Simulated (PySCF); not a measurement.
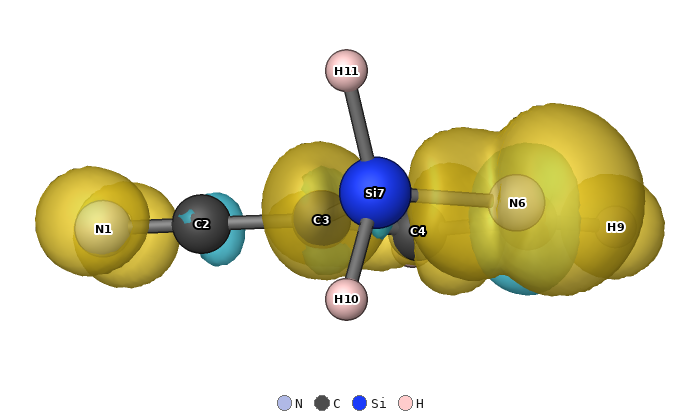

Figure. C₄H₄N₂Si (charge +1, doublet). Isosurfaces of the spin density at +0.015 (yellow) and −0.015 e/Å³ (cyan), seen from one side.

Geometry: GFN2-xTB.

Method: UKS B3LYP, pcH-1 on C H N Si, non-relativistic, mean-field spin-orbit, GIAO (PySCF 2.14.0, density-fitted response routines).

```xyz
11

N     2.7460    0.7811   -1.5822
C     1.7856    0.4770   -1.0284
C     0.6455    0.0508   -0.3748
C     0.2209   -1.2113   -0.1447
C    -1.0261   -1.2220    0.5805
N    -1.5047   -0.0850    0.8717
Si   -0.6773    1.3784    0.4036
H     0.7522   -2.0979   -0.4634
H    -1.5400   -2.1338    0.8711
H    -1.3455    2.0408   -0.7012
H    -0.0511    2.0246    1.5419
```

Q: Which atoms carry the spin?

A: The unpaired spin (1 electron) lies mostly on N6 (about 0.7), N1 (about 0.1) and C3 (about 0.1), in electrons by Hirshfeld's partition.

The PySCF run behind this (11 atoms in its input) needed 56 s of wall time on one thread of Arm Neoverse V1, with a peak memory of 0.87 GiB. The host was shared with other jobs.
